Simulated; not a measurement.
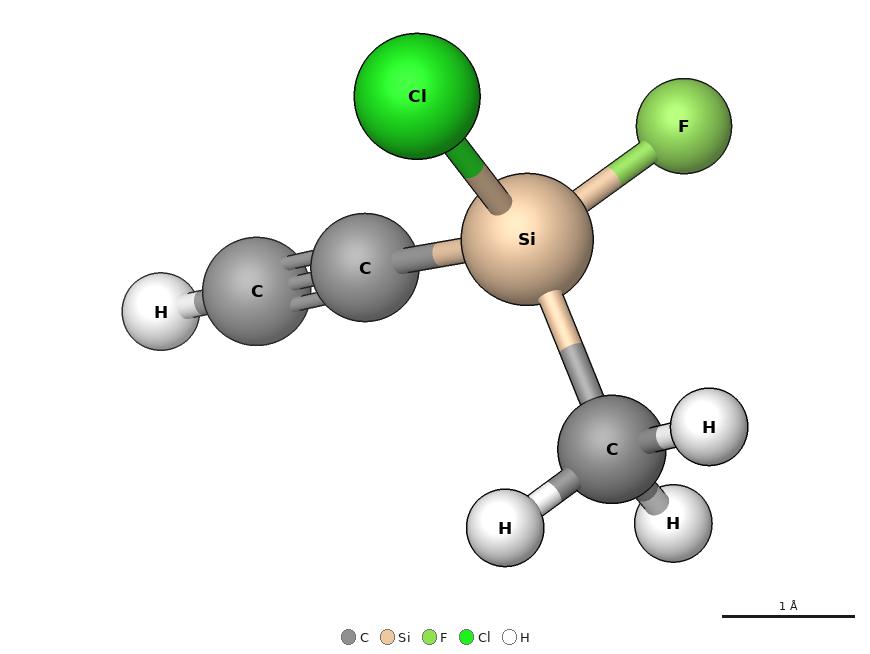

The structure as it stands in the input.

Input:

```yaml
crystal:
  periodic: [false, false, false]
  atoms:
    - {symbol: C, position_ang: [-2.412071, -0.900035, 0.507784]}
    - {symbol: C, position_ang: [-1.453338, -0.236750, 0.201958]}
    - {symbol: Si, position_ang: [0.025895, 0.716988, -0.235212]}
    - {symbol: C, position_ang: [1.566739, -0.283496, -0.150004]}
    - {symbol: F, position_ang: [-0.171701, 1.275218, -1.710829]}
    - {symbol: Cl, position_ang: [0.142917, 2.331027, 1.008404]}
    - {symbol: H, position_ang: [-3.264815, -1.480923, 0.777131]}
    - {symbol: H, position_ang: [2.432274, 0.324741, -0.420808]}
    - {symbol: H, position_ang: [1.713887, -0.667242, 0.861566]}
    - {symbol: H, position_ang: [1.503313, -1.130628, -0.837087]}
basis:
  gaussian: {orbitals: def2-SVP}
hamiltonian: {xc: {name: r2SCAN}, dispersion: d3bj}
md: {timestep: 1 fs, n_steps: 50, ensemble: nvt_langevin, temperature: 500, initial_velocities: maxwell_boltzmann, friction: 0.01, seed: 310}
```

Command:

```sh
dft run in.yaml --threads 4 --pin off --events-out ev --progress --plain --max-ram 10444MiB
```

What the program printed (its end):

```
mean field -26279.22838364 eV, -965.7438303978 hartree, gradient 8.7e-6 eV, S^2 0.000000; 1 other end points of the search recorded, 0 dependent functions left out
the calculation of the forces begins
reference -26279.22839243 eV, -965.7438307209 hartree; 31, 31 occupied and 81, 81 virtual orbitals, 1245 factors
md step    50: t =    50.00 fs  T =   248.5 K  F+E_penalty+E_count = -26279.30117841 eV  E_kin = 0.321259 eV  (30 SCF iters)
Total energy: -26279.30118721 eV, -965.7465058797 hartree
Atom 0 at    -2.085867    -1.166446     0.487505 Å, force    -2.949147    -2.160507     1.524372 eV/Å
Atom 1 at    -1.382013    -0.204234     0.337049 Å, force     1.863867     1.035908    -0.960982 eV/Å
Atom 2 at     0.061253     0.670644    -0.279256 Å, force    -0.058577     2.853638    -0.534699 eV/Å
Atom 3 at     1.543549    -0.399895    -0.500044 Å, force    -1.052439    -0.429837     0.965474 eV/Å
Atom 4 at    -0.265116     1.347267    -1.754838 Å, force     0.050939    -0.477161     0.839148 eV/Å
Atom 5 at     0.123657     2.391786     1.037321 Å, force     0.357765    -1.184586    -0.815847 eV/Å
Atom 6 at    -2.894046    -1.811786     0.884749 Å, force     0.852684     0.299134    -0.653400 eV/Å
Atom 7 at     2.463653     0.002033    -0.920867 Å, force     0.183062     0.298701     0.125237 eV/Å
Atom 8 at     1.643830    -0.839866     0.520426 Å, force     0.550050    -0.093599    -0.543510 eV/Å
Atom 9 at     1.140830    -1.178769    -1.171572 Å, force     0.201796    -0.141690     0.054208 eV/Å
Dipole moment:     0.100875    -0.746456     0.080668 e Å
```

Self-consistency was reached.

Timing: the run behind this (10 atoms in its input) took 1.8 min of wall time on 4 threads of Arm Neoverse V1. The host was shared with other jobs. The program was a development build.
